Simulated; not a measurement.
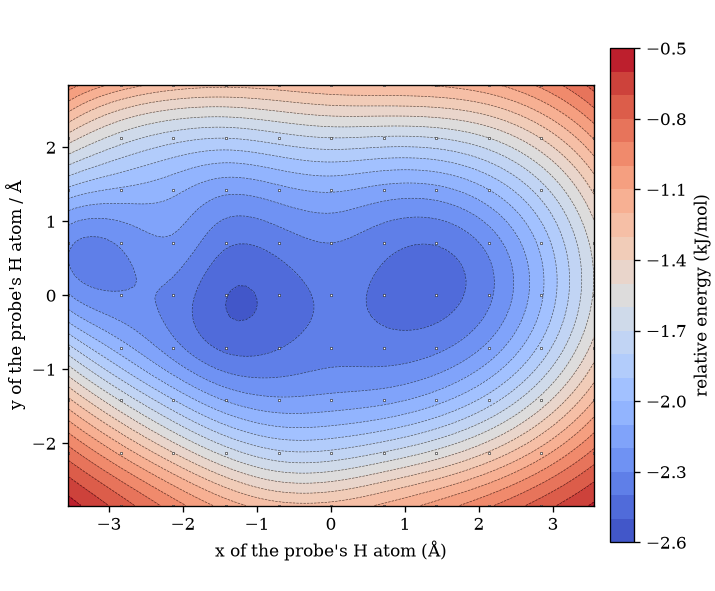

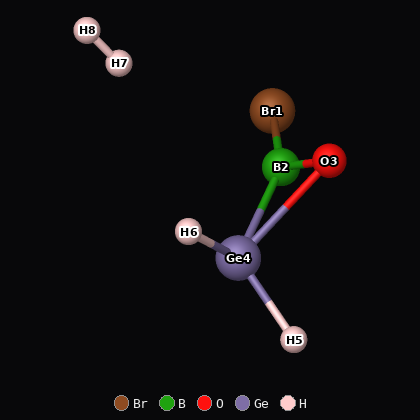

Energy landscape of BBrGeH₂O (SMILES Br[B]1[O][GeH2]1) with the probe H2. The probe is moved over a plane parallel to the molecule's main plane, 3.76 Å above it. Coordinates scanned: (1) x of the probe's H atom; (2) y of the probe's H atom. Nothing is relaxed (molecule and probe rigid, the probe upright with H nearest the plane). The grid has 11 × 9 points. Points are written as (first, second). All energies are given in kJ/mol relative to molecule and probe far apart, each relaxed in its own basis (no counterpoise correction). All numbers below come from RKS PBE-D4/def2-SVPD.

The picture shows filled contours, dots at the grid points. Between grid points the surface is interpolated. The second picture is the structure at the lowest point.

Describe this landscape.

Answer. The lowest grid point is at (−1.42 Å, 0.00 Å), −2.50 kJ/mol from molecule and probe far apart, each relaxed in its own basis (no counterpoise correction). There is a further well near (1.42 Å, 0.00 Å) (0.06 kJ/mol above the lowest at that grid point). The highest grid point, (−3.55 Å, −2.84 Å), lies 1.94 kJ/mol above the lowest. On the interpolated surface the easiest way out of the lowest well to the well at about (1.25 Å, 0.12 Å) passes a barrier of about 0.13 kJ/mol, counted from the interpolated bottom of the well. Fitted over the points near the minimum, the curvatures are about 0.0044 and 0.0056 eV/Å² along the soft and the stiff direction.

The input of one point:

```yaml
crystal:
  periodic: [false, false, false]
  atoms:
    - { symbol: Br, position_ang: [2.081976, 0.294175, 3.0e-05] }
    - { symbol: B, position_ang: [0.201182, -0.00145, -7.3e-05] }
    - { symbol: O, position_ang: [-0.606715, -1.031017, 2.3e-05] }
    - { symbol: Ge, position_ang: [-1.676443, 0.738292, 2.0e-05] }
    - { symbol: H, position_ang: [-2.57129, 0.623228, -1.26309] }
    - { symbol: H, position_ang: [-2.571119, 0.623235, 1.263258] }
    - { symbol: H, position_ang: [-1.42, 0.0, 3.76] }
    - { symbol: H, position_ang: [-1.42, 0.0, 4.527662] }
basis:
  gaussian: { orbitals: def2-SVPD }
hamiltonian:
  xc: pbe
  dispersion: d4
output:
  forces: true
```

The whole map (99 points run) took 12 min on 1 thread of Intel(R) Xeon(R) Platinum 8375C CPU @ 2.90GHz (Ice Lake), on a shared host.
